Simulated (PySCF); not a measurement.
F2: NMR shielding calculation

- system: F2 (fluorine)
- method: GIAO r2SCAN/pcSseg-1 NMR shielding, non-relativistic, gas phase (PySCF 2.14.0)

The run did not end well. The geometry comes from this level: GFN2-xTB.

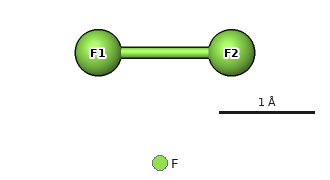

Fig. 1: The input geometry (ball-and-stick view, seen at a tilt; atoms are numbered from 1 in the order of the input).

## Input
```
{"job": {"kind": "nmr", "xc": "r2SCAN", "basis": "pcSseg-1", "pop": false, "scf": {"diis": false, "max_cycle": 66}}, "charge": 0, "multiplicity": 1}
F      0.703071    -0.002836    -0.002908
F     -0.700314     0.004104    -0.011240
```

The first line tells a small driver script what to run in PySCF; the rest is the geometry in Å.

Machine: 1 CPU thread, shared host.

Launched with:
```bash
OMP_NUM_THREADS=1 python <driver script> task.json out
```

## Log
```
final grid: 23208 points
cycle   1  E = -199.4058335332  dE =  9.839e-02  |g| = 2.163e-01  |ddm| = 1.165e+00
cycle   2  E = -199.4100048825  dE = -4.171e-03  |g| = 1.055e-01  |ddm| = 1.203e-01
cycle   3  E = -199.4110242364  dE = -1.019e-03  |g| = 6.306e-02  |ddm| = 6.917e-02
cycle   4  E = -199.4113738707  dE = -3.496e-04  |g| = 3.938e-02  |ddm| = 4.200e-02
cycle   5  E = -199.4114967999  dE = -1.229e-04  |g| = 2.677e-02  |ddm| = 2.703e-02
cycle   6  E = -199.4115410702  dE = -4.427e-05  |g| = 2.055e-02  |ddm| = 1.939e-02
cycle   7  E = -199.4115582633  dE = -1.719e-05  |g| = 1.764e-02  |ddm| = 1.586e-02
cycle   8  E = -199.4115660142  dE = -7.751e-06  |g| = 1.616e-02  |ddm| = 1.424e-02
cycle   9  E = -199.4115703252  dE = -4.311e-06  |g| = 1.526e-02  |ddm| = 1.336e-02
cycle  10  E = -199.4115733678  dE = -3.043e-06  |g| = 1.456e-02  |ddm| = 1.275e-02
[... 46 cycles left out ...]
cycle  57  E = -161.8322062685  dE =  9.948e-13  |g| = 1.180e+01  |ddm| = 1.007e+01
cycle  58  E = -161.8322062685  dE = -1.165e-12  |g| = 1.180e+01  |ddm| = 1.007e+01
cycle  59  E = -161.8322062685  dE =  7.674e-13  |g| = 1.180e+01  |ddm| = 1.007e+01
cycle  60  E = -161.8322062685  dE = -6.253e-13  |g| = 1.180e+01  |ddm| = 1.007e+01
cycle  61  E = -161.8322062685  dE =  9.948e-13  |g| = 1.180e+01  |ddm| = 1.007e+01
cycle  62  E = -161.8322062685  dE = -1.251e-12  |g| = 1.180e+01  |ddm| = 1.007e+01
cycle  63  E = -161.8322062685  dE =  9.379e-13  |g| = 1.180e+01  |ddm| = 1.007e+01
cycle  64  E = -161.8322062685  dE = -1.023e-12  |g| = 1.180e+01  |ddm| = 1.007e+01
cycle  65  E = -161.8322062685  dE =  9.095e-13  |g| = 1.180e+01  |ddm| = 1.007e+01
cycle  66  E = -161.8322062685  dE = -5.969e-13  |g| = 1.180e+01  |ddm| = 1.007e+01
SCF not converged, last energy = -161.8322062685
```

## What the run reported

| quantity | value |
| --- | --- |
| outcome | not converged |
| total energy | −161.832206 hartree |
| HOMO | −26.71 eV |
| LUMO | −16.88 eV |
| dipole moment | 56.85 D |
| wall time | 2.4 s |
| peak memory | 0.26 GiB |

## Diagnosis

Some settings of this run were drawn to be unusual or wrong. The run did not converge. At least one of its steps failed, so the values that rest on that step are not results.

Hardware used: one thread of Intel Xeon Platinum 8488C. The machine was shared with other jobs.
